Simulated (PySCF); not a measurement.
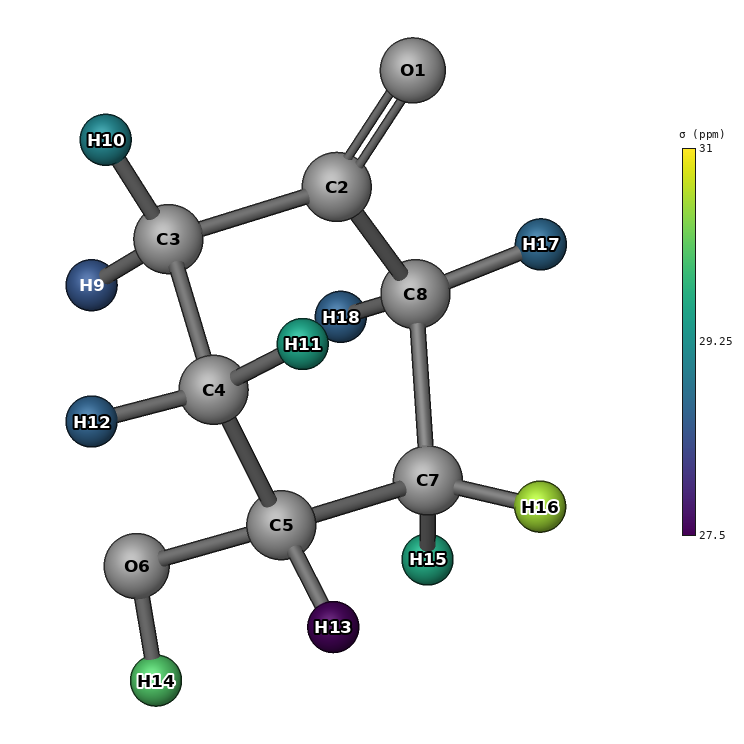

Atoms are coloured by their isotropic NMR shieldings (H only, the others grey). Geometry: a frame of a GFN2-xTB molecular-dynamics simulation, not a minimum. Properties computed with GIAO PBE0/pcSseg-1 NMR shielding, non-relativistic, gas phase (PySCF 2.14.0).

Question: Which H atom is the most shielded (lowest chemical shift)?

Answer: H16 (30.51 ppm).

Question: Which H atom is the least shielded (highest chemical shift)?

Answer: H13 (27.55 ppm).

Question: How wide is the range of H shifts?

Answer: 2.96 ppm.

List the isotropic NMR shieldings of the H atoms.

| atom | σ (ppm) |
| --- | --- |
| H9 | 28.44 |
| H10 | 29.09 |
| H11 | 29.54 |
| H12 | 28.61 |
| H13 | 27.55 |
| H14 | 30.05 |
| H15 | 29.63 |
| H16 | 30.51 |
| H17 | 28.69 |
| H18 | 28.61 |

The PBE0/pcSseg-1 NMR shielding run behind this (18 atoms in its input) needed 29 s of wall time on one thread of Arm Neoverse V1, with a peak memory of 0.87 GiB. The host was shared with other jobs.
